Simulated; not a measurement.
## 2H-NbSTe bilayer (2H stacking) in a perpendicular field

What dipole does a perpendicular field induce in the 2H-NbSTe bilayer (2H stacking)? A positive field points along +c.

Main program and level: unnamed code; plane-wave DFT, PBE-D4, built-in PAW, in the first sound run; inputs show where later runs differ.

## Step 1: Set-up

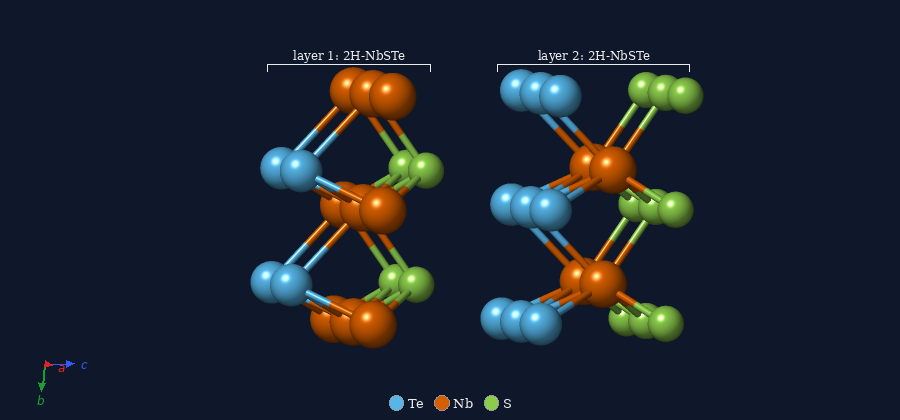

Start, viewed from the side, with the c axis across the page; tellurium blue, niobium orange, sulfur green. 2×2×1 cells are drawn. Bonds to atoms that aren't drawn are left out. Some periodic images of atoms are drawn too.

The cell holds 6 atoms: 2 Te, 2 Nb and 2 S. Cell: a = 3.620 Å, b = 3.620 Å, c = 28.008 Å, α = 90.0°, β = 90.0°, γ = 120.0°. Regions: layer 1: 2H-NbSTe, 3 atoms (1 Te, 1 Nb and 1 S); layer 2: 2H-NbSTe, 3 atoms (1 Te, 1 Nb and 1 S). Vacuum lies along c.

## Step 2: Relaxation

The starting cell is a guess, so the in-plane lattice and the atoms are relaxed first, with the slab cut off from its images along the normal. The program lengthens the vector along the normal by itself, so c and the volume that it reports differ from the typed ones.

Input file input.yaml:

```yaml
crystal:
  lattice:
    - [3.620432, 0.0, 0.0]
    - [-1.810216, 3.1353860847, 0.0]
    - [0.0, 0.0, 28.0079885252]
  atoms:
    - { symbol: Te, position: [0.3333333333, 0.6666666667, 0.3213368926] }
    - { symbol: Nb, position: [0.0, 0.0, 0.3918667239] }
    - { symbol: S, position: [0.3333333333, 0.6666666667, 0.4437660438] }
    - { symbol: Te, position: [0.0, 0.0, 0.5562339562] }
    - { symbol: Nb, position: [0.3333333333, 0.6666666667, 0.6267637875] }
    - { symbol: S, position: [0.0, 0.0, 0.6786631074] }
  periodic: [true, true, false]
kpoints:
  mp_grid: { grid: [12, 12, 1] }
hamiltonian:
  xc: pbe
  dispersion: d4
scf:
  occupations: { method: fermi_dirac, width: 0.05 }
  convergence: { dr2_threshold: 1.0e-09 }
relax:
  f_tol: 0.004
  max_steps: 90
  cell: {}
output:
  write_potential: true
  write_density: true
  volumetric_format: npy
```

The run is started by

```bash
$ dft run input.yaml --threads 4 --pin off --max-ram 6144MiB --backend cpu --events-out ev --progress --plain --runs-dir out
```

Numbers of over 12 decimals in the logs are rounded to 6 here.

What it wrote:

```text
Warning: crystal.periodic: the lattice vector that does not repeat stood 0.000° off the slab's normal, 28.008 Å along it as the deck builds it. The run solves the slab on a vector along the normal, 43.816 Å long, with every atom where it was (on the deck's vector they left 18.00 Å outside them, and the widest stretch free of ions among them is 3.15 Å). A fractional position that the run reports is one of the run's ce [...]
Warning: relax.cell: scf.convergence.dr2_threshold = 1e-9 eV is looser than the 1.49880243897e-10 eV advised for a relaxation that steers and ends on the stress (1e-10 eV for each atom of the cell: 6, times the square of relax.cell.stress_2d_tol = 0.05 N/m over 20.0 Å (the atoms' height at the walk's start and 5 Å past either face), 2.499e-2 GPa, over a crystal's default 0.05). What an SCF threshold leaves in a stress goes as its square root, and in the free energy as the threshold itself, and one threshold admits the most on a small cell: [figures from the program's tests cut] Set scf.convergence.dr2_threshold to 1.49880243897e-10 eV or tighter. [rest of the remark cut]
crystal.periodic: the lattice vector that does not repeat stood 0.000° off the slab's normal, 28.008 Å along it as the deck builds it. The run solves the slab on a vector along the normal, 43.816 Å long, with every atom where it was (on the deck's vector they left 18.00 Å outside them, and the widest stretch free of ions among them is 3.15 Å). A fractional position that the run reports is one of the run's cell, which [...]
Engine: dft, aarch64-unknown-linux-gnu
Pseudopotentials: kind: paw
Pseudopotential: Te, paw, valence charge 16, recommended cutoff 420 eV (normal), Te.paw
Pseudopotential: Nb, paw, valence charge 13, recommended cutoff 420 eV (normal), Nb.paw
Pseudopotential: S, paw, valence charge 6, recommended cutoff 420 eV (normal), S.paw
Functional definition: PBE
  parameter kappa = 0.804
  parameter beta = 0.066725
  exchange = pbe_x(kappa = kappa, mu = beta*pi^2/3)
  correlation = pbe_c(beta = beta)
Crystal: 6 atoms, lattice volume = 497.375 Å³
Basis set: ecut = 420 eV, 9603 PW (Γ), exchange–correlation on 50×50×600 points (8 copies of the dense FFT grid, shifted against one another)
Bands: 42, of which v1, the nominal top of the filled ones, is band 35 counted from 1 (34 counted from 0)
Symmetry: 6 space group operations
Space group: P3m1 (ITA 156), of the structure as read, at distance tolerance 7.9e-5 Å
k-points: 19 of 144 (time reversal used)
Non-local potential: Te, projectors of the file, l = 0: 2, l = 1: 2, l = 2: 2, l = 3: 2
Non-local potential: Nb, projectors of the file, l = 0: 3, l = 1: 2, l = 2: 2, l = 3: 1
Non-local potential: S, projectors of the file, l = 0: 2, l = 1: 2, l = 2: 2
PAW form: soft (Blöchl's): semilocal exchange-correlation on the pseudo side does not see the compensation charge
PAW one-centre angular grid: Te, 590 points (default); XC on 64 Gauss nodes
PAW one-centre angular grid: Nb, 590 points (default); XC on 64 Gauss nodes
PAW one-centre angular grid: S, 110 points (default); XC on 64 Gauss nodes
Initial density: superposition of atomic densities (neutral atoms: chi_scale 0, normalization atom), corrected by the library's trained network
Initial wavefunctions: pseudopotential atomic-orbital guess
Functional: x = pbe(κ = 0.804, μ = 0.219515), c = pbe(β = 0.066725)
SCF iter   1: F=—  HF=-24874.813844 eV  |F-HF|=—  |Δ(HF+E_count)|=         —  Δρ=5.04e-3  dr2=5.79e0  ethr=1.77e-3  ⟨swp⟩=12.3  Hψ=4721  notcnv=0  defer=8
preconditioner: auto → LDOS  [metal: Δε(μ)=0.027 eV  Ē_g=6.703 eV  σ=0.050 eV  W_gap=0.13  n_scr=26 (ndim 8)  ℏωp=9.7 eV  f_vac=0.687  D(μ)=7.44/eV (n_scr^D=22)  β→1.0]
SCF iter   2: F=—  HF=-24874.776399 eV  |F-HF|=—  |Δ(HF+E_count)|=   3.74e-2  Δρ=1.57e-3  dr2=1.15e-1  ethr=1.77e-3  ⟨swp⟩=2.1  Hψ=1007  notcnv=0  defer=28
SCF iter   3: F=—  HF=-24874.772863 eV  |F-HF|=—  |Δ(HF+E_count)|=   3.54e-3  Δρ=5.63e-4  dr2=9.85e-3  ethr=1.64e-4  ⟨swp⟩=3.5  Hψ=1313  notcnv=0  defer=35
SCF iter   4: F=—  HF=-24874.772552 eV  |F-HF|=—  |Δ(HF+E_count)|=   3.11e-4  Δρ=2.10e-4  dr2=1.02e-3  ethr=1.41e-5  ⟨swp⟩=2.9  Hψ=1235  notcnv=0  defer=35
SCF iter   5: F=—  HF=-24874.772616 eV  |F-HF|=—  |Δ(HF+E_count)|=   6.45e-5  Δρ=5.64e-5  dr2=5.38e-5  ethr=1.45e-6  ⟨swp⟩=3.1  Hψ=1390  notcnv=0  defer=35
SCF iter   6: F=—  HF=-24874.772677 eV  |F-HF|=—  |Δ(HF+E_count)|=   6.07e-5  Δρ=2.14e-5  dr2=7.68e-6  ethr=7.69e-8  ⟨swp⟩=3.2  Hψ=1535  notcnv=0  defer=35
SCF iter   7: F=—  HF=-24874.772669 eV  |F-HF|=—  |Δ(HF+E_count)|=   7.80e-6  Δρ=1.08e-5  dr2=2.34e-6  ethr=1.10e-8  ⟨swp⟩=3.4  Hψ=1635  notcnv=0  defer=35
SCF iter   8: F=—  HF=-24874.772642 eV  |F-HF|=—  |Δ(HF+E_count)|=   2.70e-5  Δρ=4.12e-6  dr2=3.87e-7  ethr=3.35e-9  ⟨swp⟩=2.7  Hψ=1451  notcnv=0  defer=35
SCF iter   9: F=—  HF=-24874.772642 eV  |F-HF|=—  |Δ(HF+E_count)|=   1.18e-7  Δρ=1.60e-6  dr2=7.97e-8  ethr=5.53e-10  ⟨swp⟩=3.2  Hψ=1521  notcnv=0  defer=35
SCF iter  10: F=—  HF=-24874.772642 eV  |F-HF|=—  |Δ(HF+E_count)|=   7.31e-9  Δρ=6.53e-7  dr2=5.54e-9  ethr=1.14e-10  ⟨swp⟩=2.9  Hψ=1380  notcnv=0  defer=35
SCF iter  11: F=—  HF=-24874.772642 eV  |F-HF|=—  |Δ(HF+E_count)|=   6.85e-9  Δρ=3.69e-7  dr2=4.84e-9  ethr=1.43e-12  ⟨swp⟩=12.7  Hψ=6206  notcnv=0
SCF iter  12: F=-24874.772642 eV  HF=-24874.772642 eV  |F-HF|=1.34e-9  |Δ(HF+E_count)|=   1.58e-9  Δρ=8.90e-8  dr2=2.07e-10  ethr=1.43e-12  ⟨swp⟩=9.1  Hψ=5370  notcnv=0
SCF 1 converged in 12 iterations: F = -24874.772642 eV  dr2 = 2.07e-10
  greatest PAW one-centre occupation: 0.998 electrons in one spin orbital (limit 2), on the Nb atom at site 4 (counted from 0), in its partial waves of l = 0
relax step   1: F+E_penalty+E_count = -24874.77264199 eV  Δ(F+E_penalty+E_count) = +0.000e0 eV  max|allowed force component| = 1.021e0 eV/Å  Δτ_max = 0.0000 Å  P = -10.423 N/m  Ω = 497.375 Å³  fix = [c, alpha, beta]  reactions: c +0.000 N/m  (12 SCF iters, accepted)
Crystal: 6 atoms, lattice volume = 451.358 Å³
Basis set: ecut = 420 eV, 8763 PW (Γ), exchange–correlation on 50×50×600 points (8 copies of the dense FFT grid, shifted against one another)
Initial density: handed on by an earlier stage of this run
Initial wavefunctions: those handed on with the density
iter 1 solved again at ethr=1.70e-3 eV; its pass at ethr=3.10e-3 eV (dr2=1.19e0 eV) is discarded
SCF iter   1: F=—  HF=-24875.017839 eV  |F-HF|=—  |Δ(HF+E_count)|=         —  Δρ=7.81e-3  dr2=1.19e0  ethr=1.70e-3  ⟨swp⟩=1.7  Hψ=5629  notcnv=0
[...]
SCF iter   5: F=—  HF=-24875.080888 eV  |F-HF|=—  |Δ(HF+E_count)|=   1.25e-4  Δρ=1.07e-4  dr2=1.31e-4  ethr=2.24e-6  ⟨swp⟩=3.2  Hψ=1435  notcnv=0
SCF iter   6: F=—  HF=-24875.080873 eV  |F-HF|=—  |Δ(HF+E_count)|=   1.44e-5  Δρ=3.36e-5  dr2=1.53e-5  ethr=1.87e-7  ⟨swp⟩=3.4  Hψ=1623  notcnv=0
SCF iter   7: F=—  HF=-24875.080855 eV  |F-HF|=—  |Δ(HF+E_count)|=   1.84e-5  Δρ=1.65e-5  dr2=5.16e-6  ethr=2.19e-8  ⟨swp⟩=2.9  Hψ=1540  notcnv=0
SCF iter   8: F=—  HF=-24875.080822 eV  |F-HF|=—  |Δ(HF+E_count)|=   3.26e-5  Δρ=5.87e-6  dr2=6.77e-7  ethr=7.38e-9  ⟨swp⟩=3.6  Hψ=1553  notcnv=0
SCF iter   9: F=—  HF=-24875.080823 eV  |F-HF|=—  |Δ(HF+E_count)|=   2.42e-7  Δρ=2.40e-6  dr2=1.18e-7  ethr=9.67e-10  ⟨swp⟩=2.7  Hψ=1367  notcnv=0
SCF iter  10: F=—  HF=-24875.080823 eV  |F-HF|=—  |Δ(HF+E_count)|=   9.65e-8  Δρ=1.02e-6  dr2=1.75e-8  ethr=1.69e-10  ⟨swp⟩=3.2  Hψ=1435  notcnv=0
SCF iter  11: F=—  HF=-24875.080823 eV  |F-HF|=—  |Δ(HF+E_count)|=   7.43e-9  Δρ=3.52e-7  dr2=1.19e-9  ethr=2.50e-11  ⟨swp⟩=3.4  Hψ=1523  notcnv=0
SCF iter  12: F=-24875.080823 eV  HF=-24875.080823 eV  |F-HF|=3.18e-9  |Δ(HF+E_count)|=   2.75e-9  Δρ=1.43e-7  dr2=2.34e-10  ethr=1.43e-12  ⟨swp⟩=11.7  Hψ=5856  notcnv=0
SCF 3 converged in 12 iterations: F = -24875.080823 eV  dr2 = 2.34e-10
relax step   3: F+E_penalty+E_count = -24875.08082262 eV  Δ(F+E_penalty+E_count) = -1.745e-1 eV  max|allowed force component| = 3.634e-1 eV/Å  Δτ_max = 0.1023 Å  P = +0.030 N/m  Ω = 457.102 Å³  energy of the carried Pulay correction = +1.464e-3 eV  fix = [c, alpha, beta]  reactions: c +0.000 N/m  (12 SCF iters, accepted)
[...]
relax step   4: F+E_penalty+E_count = -24875.10527228 eV  Δ(F+E_penalty+E_count) = -2.445e-2 eV  max|allowed force component| = 3.843e-2 eV/Å  Δτ_max = 0.0915 Å  P = -0.600 N/m  Ω = 463.901 Å³  energy of the carried Pulay correction = +1.208e-3 eV  fix = [c, alpha, beta]  reactions: c -0.000 N/m  (12 SCF iters, accepted)
[...]
relax step   5: F+E_penalty+E_count = -24875.10618151 eV  Δ(F+E_penalty+E_count) = -9.092e-4 eV  max|allowed force component| = 7.872e-3 eV/Å  Δτ_max = 0.0055 Å  P = -0.064 N/m  Ω = 462.116 Å³  energy of the carried Pulay correction = +1.275e-3 eV  fix = [c, alpha, beta]  reactions: c -0.000 N/m  (9 SCF iters, accepted)
[...]
relax step   6: F+E_penalty+E_count = -24875.10620630 eV  Δ(F+E_penalty+E_count) = -2.480e-5 eV  max|allowed force component| = 3.169e-3 eV/Å  Δτ_max = 0.0033 Å  P = +0.002 N/m  Ω = 461.858 Å³  energy of the carried Pulay correction = +1.285e-3 eV  fix = [c, alpha, beta]  reactions: c +0.000 N/m  (8 SCF iters, accepted)
Basis set: ecut = 420 eV, 8985 PW (Γ), exchange–correlation on 48×48×600 points (8 copies of the dense FFT grid, shifted against one another)
Initial wavefunctions: pseudopotential atomic-orbital guess (no wavefunctions were taken with the density)
iter 1 solved again at ethr=7.34e-8 eV; its pass at ethr=3.10e-3 eV (dr2=5.14e-5 eV) is discarded
SCF iter   1: F=—  HF=-24875.105012 eV  |F-HF|=—  |Δ(HF+E_count)|=         —  Δρ=4.43e-5  dr2=1.19e-6  ethr=7.34e-8  ⟨swp⟩=6.2  Hψ=8485  notcnv=0
SCF iter   2: F=—  HF=-24875.104912 eV  |F-HF|=—  |Δ(HF+E_count)|=   1.00e-4  Δρ=8.28e-6  dr2=2.68e-7  ethr=1.70e-9  ⟨swp⟩=3.3  Hψ=1797  notcnv=0
SCF iter   3: F=—  HF=-24875.104912 eV  |F-HF|=—  |Δ(HF+E_count)|=   1.69e-7  Δρ=1.78e-6  dr2=1.37e-8  ethr=3.83e-10  ⟨swp⟩=3.3  Hψ=1918  notcnv=0
SCF iter   4: F=—  HF=-24875.104912 eV  |F-HF|=—  |Δ(HF+E_count)|=   2.43e-8  Δρ=3.49e-7  dr2=1.23e-9  ethr=1.96e-11  ⟨swp⟩=3.3  Hψ=1797  notcnv=0
SCF iter   5: F=-24875.104912 eV  HF=-24875.104912 eV  |F-HF|=1.05e-9  |Δ(HF+E_count)|=   2.18e-9  Δρ=1.17e-7  dr2=2.03e-10  ethr=1.43e-12  ⟨swp⟩=16.8  Hψ=6969  notcnv=0
SCF 7 converged in 5 iterations: F = -24875.104912 eV  dr2 = 2.03e-10
relax step   7: F+E_penalty+E_count = -24875.10491159 eV  Δ(F+E_penalty+E_count) = +1.295e-3 eV  max|allowed force component| = 3.405e-3 eV/Å  Δτ_max = 0.0000 Å  P = +0.001 N/m  Ω = 461.858 Å³  fix = [c, alpha, beta]  reactions: c +0.000 N/m  stress off target by 7.33e-4 N/m on what of the cell is left free  SCF on the basis re-selected at this cell (its energy is not comparable with the rows above)  (5 SCF iters)
basis re-selected at this cell: Δ(F+E_penalty+E_count) = +1.295e-3 eV, ΔP = -0.001 N/m vs the last step (what re-selecting the basis moved, of the pressure what is left beyond the Pulay correction that the steps carried, after the strain that the cell walked since its last selection, with what the two solves' SCF thresholds leave and, on support functions, any second-order correction that the steps lacked; it is no measure of the basis error at this ecutwfc). The dense FFT grid was sized anew with the basis: this SCF ran on 24×24×300 points, the steps before it on 25×25×300, so part of this shift can come from that change (see relax.cell in the input reference). [rest of the remark cut]
SCF converged after 5 iterations
Free energy (F): -24875.104912 eV
Harris-Foulkes:  -24875.104912 eV  (|F-HF|=1.05e-9)
Internal energy: -24875.039122 eV  (E = F + TS)
E sigma→0 (E₀):  -24875.072017 eV
Entropy (-TS):   -0.065790 eV (-10.965 meV/atom)
Fermi energy:    -5.219031 eV
--- Per-component energies (eV) ---
  E_band       = -1849.503305
  E_kinetic    = 1364.762138
  E_local      = -294779.346954  (includes V_loc(G=0)·N_el)
  E_nonlocal   = -324.738681
  E_hartree    = 146842.336993
  E_xc         = -794.761254
  E_vxc        = -810.290768  (∫ρ·V_xc dr)
  E_paw        = -16672.071690  (= ΣΔE_a)
  E_vpaw       = -984.565990  (= ΣTr[D̂ρ^β])
  E_aug_tail   = -0.000328  (compensation charges beyond the density's cutoff)
  E_ewald      = 139490.882573
  E_disp       = -2.101919  (pairwise vdW)
  E_smearing   = -0.065790  (= −TS)
  E_closure    = -0.000000  (closes the sum)
  Σ components = -24875.104912   (vs F -24875.104912, Δ=0.00e0)
--- Forces (eV/Å), atoms counted from 1 ---
  atom   1  Te     0.00000000    -0.00000000     0.00045142
  atom   2  Nb     0.00000000    -0.00000000    -0.00221389
  atom   3  S      0.00000000    -0.00000000     0.00314389
  atom   4  Te    -0.00000000     0.00000000    -0.00340453
  atom   5  Nb    -0.00000000     0.00000000     0.00268795
  atom   6  S     -0.00000000     0.00000000    -0.00066061
  max |Σ_I F_I| component: 4.23e-6 eV/Å
--- 2D stress c σ (N/m, compression-positive) ---
        0.000733       0.000000       0.000000
        0.000000       0.000733       0.000000
        0.000000       0.000000       0.000000
  P = ½ c Tr σ = 0.0007 N/m
--- Band table (eV; the first three rows and the last of 19) ---
  k-point 0: bands = [... 31 lower, -5.6478, -5.6125, -5.6125, -4.4056, -4.0865, -2.4137, -2.4137, -2.3375, ... 3 higher]
  k-point 1: bands = [... 31 lower, -5.7867, -5.7297, -5.6939, -4.4760, -4.2887, -2.4718, -2.4425, -2.3409, ... 3 higher]
  k-point 2: bands = [... 31 lower, -6.1757, -5.8682, -5.8384, -4.8035, -4.7596, -3.0326, -2.9044, -2.4945, ... 3 higher]
  k-point 18: bands = [... 31 lower, -7.9770, -6.8554, -6.7423, -5.0434, -4.9671, -3.5753, -3.5573, -2.5780, ... 3 higher]
  the weakly bound empty levels are not read free of the cell's end (no_gap_told)
--- Relaxed structure (6 steps of the walk, 6 accepted, 1 SCFs on fresh bases) ---
  F+E_penalty+E_count = -24875.10491159 eV   max|allowed force component| = 3.405e-3 eV/Å   (the final SCF, on the basis selected at the relaxed cell)
  cell:  # Å, volume = 461.8584 Å³
    - [3.488774, -9.744625841766936e-18, 0]
    - [-1.744387, 3.021367, 0]
    - [0, 0, 43.815977]
  atoms:
    - { symbol: Te, position: [0.333333, 0.666667, 0.206998] }
    - { symbol: Nb, position: [0, -2.775557561562891e-17, 0.251631] }
    - { symbol: S, position: [0.333333, 0.666667, 0.284106] }
    - { symbol: Te, position: [0, -2.775557561562893e-17, 0.354927] }
    - { symbol: Nb, position: [0.333333, 0.666667, 0.399849] }
    - { symbol: S, position: [0, -2.7755575615628926e-17, 0.432054] }
```

The job ended after 95 s (4 threads of Arm Neoverse V2, shared host; peak memory 0.99 GiB; 6.2 min of CPU time).

Relaxation path:

```tsv
step	energy less that of the first step (eV)	largest force component (eV/Å)	volume (Å³)
1	0.0000	1.0208	497.37
2	-0.1337	1.6748	451.36
3	-0.3082	0.3634	457.10
4	-0.3326	0.0384	463.90
5	-0.3335	0.0079	462.12
6	-0.3336	0.0032	461.86
7*	-0.3323	0.0034	461.86
```

Relaxation steps marked * repeat the geometry before them on a plane-wave basis chosen anew for their cell, so energy and pressure can jump there.

The run keeps the 6 symmetry operations that it works with, so distortions that break them were not tested.

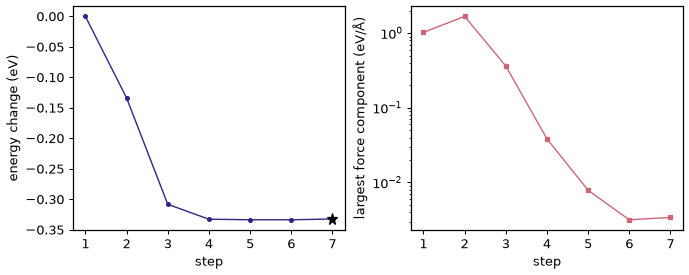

Energy and largest force along the relaxation. Stars mark steps on a basis chosen anew.

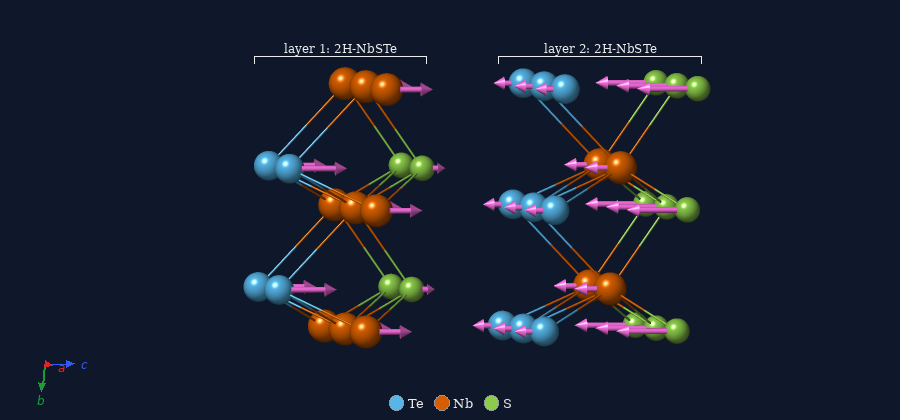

Displacements in the relaxation, exaggerated, measured against the changing cell; the longest in the cell stands for 0.08 Å. Bonds to atoms that aren't drawn are left out. 2×2×1 cells are drawn. Some periodic images of atoms are drawn too.

```tsv
cell as run	before	after	change
a (Å)	3.620	3.489	-3.6 %
b (Å)	3.620	3.489	-3.6 %
```

The atoms that moved most (Å, along periodic axes as changes of fractional coordinates times the final cell, across vacuum about the mean position):

```tsv
atom	dx	dy	dz	length
S6	0.000	0.000	-0.077	0.077
Te1	0.000	0.000	0.070	0.070
Nb2	0.000	0.000	0.050	0.050
Nb5	0.000	0.000	-0.035	0.035
Te4	0.000	0.000	-0.028	0.028
S3	0.000	0.000	0.019	0.019
```

Final coordinates:

```cif
data_structure
_symmetry_space_group_name_H-M 'P 1'
_symmetry_Int_Tables_number 1
_cell_length_a 3.4888
_cell_length_b 3.4888
_cell_length_c 43.8160
_cell_angle_alpha 90.000
_cell_angle_beta 90.000
_cell_angle_gamma 120.000
_cell_volume 461.86
loop_
_atom_site_label
_atom_site_type_symbol
_atom_site_fract_x
_atom_site_fract_y
_atom_site_fract_z
_atom_site_occupancy
Te1 Te 0.33333 0.66667 0.20700 1
Nb2 Nb 0.00000 0.00000 0.25163 1
S3 S 0.33333 0.66667 0.28411 1
Te4 Te 0.00000 0.00000 0.35493 1
Nb5 Nb 0.33333 0.66667 0.39985 1
S6 S 0.00000 0.00000 0.43205 1
```

This step gave:

- energy at zero smearing: -24875.0720 eV

The lattice constant a goes from 3.620 to 3.489 Å.

(Part 1 of 3 ends here.)

[Logs are printed without paths, hosts, clocks, repeated set-up lines and the standing remarks that a program may print on its own settings, such as how far it seeks lower states.]

[Hosts, paths, dates, database ids (printed as entryN), source tags and the programs' standing remarks are cut or masked in the printed files.]

[Maps of the electrostatic potential energy from the program leave out the sawtooth potential of an applied field or a dipole correction, so their vacuum need not be flat; planar profiles and work functions include it.]
